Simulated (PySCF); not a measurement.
# SiHSClF2 (SMILES F[Si](F)(S)Cl): BP86/def2-TZVP (density fitting with cc-pvqz-jkfit)

What is the vertical ionisation energy of SiHSClF2 at BP86/def2-TZVP (density fitting with cc-pvqz-jkfit)? 

Program for the calculation: PySCF 2.14.0.

2 further runs of the same task are left out: 2 set aside as unsound or not needed.

### Step 1. Starting point

SiHSClF2 has 6 atoms, charge 0, and is taken as a singlet. As SMILES, `F[Si](F)(S)Cl`. The shape is that of a PBE0-D4/def2-TZVP optimisation. This is one conformer, not always the lowest.

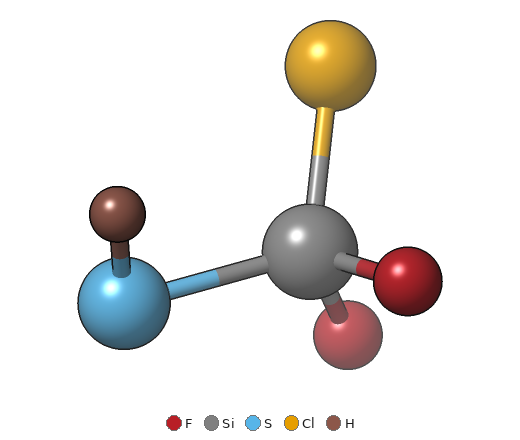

Viewed from a chosen angle; fluorine red, silicon grey, sulfur blue, chlorine amber, hydrogen brown.

### Step 2. A single-point energy at BP86/def2-TZVP (density fitting with cc-pvqz-jkfit)

Input file run.py:

```python
from pyscf import gto, dft

molecule = gto.M(
    atom='''
F      0.963400    -0.052900     1.442800
Si     0.337800    -0.341700     0.024100
F      0.460600    -1.889100    -0.244500
S     -1.704700     0.119100    -0.051300
Cl     1.458000     0.665600    -1.322100
H     -1.473100     1.435000     0.104800
''',
    verbose=4,
    max_memory=1860,
    spin=0,
    basis='def2-tzvp',
)

myscf = dft.RKS(molecule, xc='bp86')
myscf = myscf.density_fit(auxbasis='cc-pvqz-jkfit')
myscf.grids.level = 4
myscf.conv_tol = 1e-10
myscf.kernel()
if not myscf.converged:
    myscf = myscf.newton().run(myscf.mo_coeff, myscf.mo_occ)

e_tot = myscf.e_tot
print('Final energy', e_tot)
```

The run is started by

```console
OMP_NUM_THREADS=1 python run.py
```

The program printed:

```text
PySCF version 2.14.0

[... 78 lines left out ...]
converged SCF energy = -1348.6290737166
Final energy -1348.6290737166003
```

Wall time 43 s (1 thread of Arm Neoverse V1, shared host); peak memory 0.63 GiB.

### Step 3. The doublet cation, same level

Input file calc.py:

```python
from pyscf import gto, dft

system = gto.M(
    atom='''
F      0.963400    -0.052900     1.442800
Si     0.337800    -0.341700     0.024100
F      0.460600    -1.889100    -0.244500
S     -1.704700     0.119100    -0.051300
Cl     1.458000     0.665600    -1.322100
H     -1.473100     1.435000     0.104800
''',
    charge=1,
    verbose=3,
    spin=1,
    max_memory=1860,
    basis='def2-tzvp',
)

mf = dft.UKS(system)
mf.xc = 'bp86'
mf = mf.density_fit(auxbasis='cc-pvqz-jkfit')
mf.conv_tol = 1e-10
mf.grids.level = 4
mf.kernel()
if not mf.converged:
    mf = mf.newton().run(mf.mo_coeff, mf.mo_occ)

etot = mf.e_tot
print('Final energy', etot)
```

The run is started by

```console
OMP_NUM_THREADS=1 python calc.py
```

The program printed:

```text
WARN: HOMO -0.298293776203528 >= LUMO -0.298293776203526

WARN: HOMO -0.435922162945886 >= LUMO -0.435415752639089

SCF not converged.
SCF energy = -1348.24126461499 after 50 cycles  <S^2> = 0.75314181  2S+1 = 2.0031393
converged SCF energy = -1348.24126461832  <S^2> = 0.75314205  2S+1 = 2.0031396
Final energy -1348.2412646183243
```

It took 2.2 min on 1 thread of Arm Neoverse V1, shared host; peak memory 0.83 GiB.

### Step 4. What came out

Level: BP86/def2-TZVP (density fitting with cc-pvqz-jkfit).

| quantity | value |
| --- | --- |
| singlet SiHSClF2: total energy | -1348.62907 Eh |
| singlet SiHSClF2: dipole moment | 1.50 D |
| singlet SiHSClF2: HOMO energy | -7.20 eV |
| singlet SiHSClF2: LUMO energy | -1.29 eV |
| singlet SiHSClF2: HOMO–LUMO gap | 5.91 eV |
| doublet cation: total energy | -1348.24126 Eh |
| doublet cation: HOMO energy (highest over α and β) | -14.30 eV |
| doublet cation: LUMO energy (lowest over α and β) | -13.76 eV |
| doublet cation: ⟨S²⟩ | 0.753 |
| vertical ionisation energy (to the doublet cation) | 10.553 eV |

**Reading.** Removing an electron at fixed nuclei costs 10.55 eV (1018 kJ/mol). The negative HOMO energy of the first species, 7.20 eV, lies 3.35 eV below that difference.
